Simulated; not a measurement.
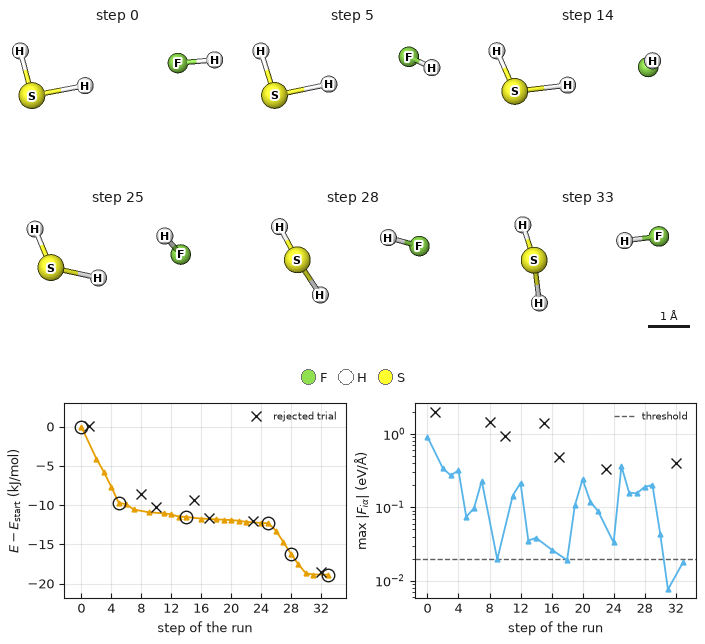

Frames of a relaxation of H$_{3}$SF, marked on the history of the run. Style: ball-and-stick. Shown at a tilt.

The run prepares the start of a later molecular dynamics calculation, from a guessed geometry.

These are results of RKS PBE/6-31G* in the program, not measurements.

Input file:
```yaml
crystal:
  periodic: [false, false, false]
  atoms:
    - { symbol: F, position_ang: [-0.0717, 0.1414, -1.7693] }
    - { symbol: H, position_ang: [0.0631, 0.2147, -2.691] }
    - { symbol: S, position_ang: [0.3404, -0.5151, 1.8093] }
    - { symbol: H, position_ang: [0.1307, -0.3302, 0.5133] }
    - { symbol: H, position_ang: [-0.4624, 0.4892, 2.1377] }
basis:
  gaussian: { orbitals: "6-31G*" }
hamiltonian:
  xc: pbe
relax:
  f_tol: 0.02
  max_steps: 40
scf:
  lower_state_search: "off"
output:
  orbitals: {}
```

Launched with:
```bash
dft run input.yaml --threads 1 --pin off --max-ram 2048MiB --backend cpu --events-out ev --progress --plain --runs-dir out
```

Q: What happens along the run?

A: The energy falls by 18.9 kJ/mol in 26 accepted moves (33 points after the start). The largest force component goes from 0.92 to 0.018 eV/Å. The line search rejected the trial steps at points 1, 8, 10, 15, 17, 23, 32 of the run, counted from 0. The forces were under the threshold at step 9 (counted from 0), but the run went on from there. The largest move after the best rigid fit is that of H2, 1.47 Å. By element the largest moves are H 1.47 Å, S 0.99 Å, F 0.38 Å. Near-neighbour distances that change, for instance: S3–H4 1.326 → 1.358 Å, F1–H2 0.934 → 0.955 Å. Cost: 20 s on 1 thread of Arm Neoverse V1 (shared host), peak memory 0.09 GiB. From step 0 to 5: H2 moves most (0.51 Å), energy −9.70 kJ/mol. From step 5 to 14: H2 moves most (0.39 Å), energy −1.80 kJ/mol. From step 14 to 25: H2 moves most (0.46 Å), energy −0.81 kJ/mol. From step 25 to 28: H4 moves most (0.53 Å), energy −3.87 kJ/mol. From step 28 to 33: H4 moves most (0.42 Å), energy −2.67 kJ/mol.

| step | E − E(0), kJ/mol | largest force component, eV/Å | note |
| --- | --- | --- | --- |
| 0 | 0.00 | 0.9170 |  |
| 1 | 0.02 | 2.0253 | rejected |
| 2 | -4.06 | 0.3394 |  |
| 3 | -5.75 | 0.2735 |  |
| 4 | -7.65 | 0.3192 |  |
| 5 | -9.70 | 0.0743 |  |
| 6 | -9.88 | 0.0974 |  |
| 7 | -10.56 | 0.2300 |  |
| 8 | -8.52 | 1.4462 | rejected |
| 9 | -10.91 | 0.0195 |  |
| 10 | -10.25 | 0.9341 | rejected |
| 11 | -11.04 | 0.1451 |  |
| 12 | -11.17 | 0.2153 |  |
| 14 | -11.51 | 0.0383 |  |
| 15 | -9.35 | 1.4360 | rejected |
| 16 | -11.71 | 0.0265 |  |
| 17 | -11.60 | 0.4940 | rejected |
| 18 | -11.80 | 0.0190 |  |
| 20 | -11.90 | 0.2413 |  |
| 21 | -11.99 | 0.1190 |  |
| 22 | -12.12 | 0.0885 |  |
| 23 | -12.01 | 0.3356 | rejected |
| 25 | -12.32 | 0.3657 |  |
| 26 | -13.24 | 0.1584 |  |
| 27 | -14.72 | 0.1561 |  |
| 28 | -16.19 | 0.1902 |  |
| 29 | -17.54 | 0.2019 |  |
| 31 | -18.84 | 0.0076 |  |
| 32 | -18.52 | 0.4092 | rejected |
| 33 | -18.85 | 0.0182 |  |

Limits of the set-up: the start holds two separate molecules, 2.3 Å apart at their closest, whose relative position is a soft coordinate and is computed without a dispersion correction.
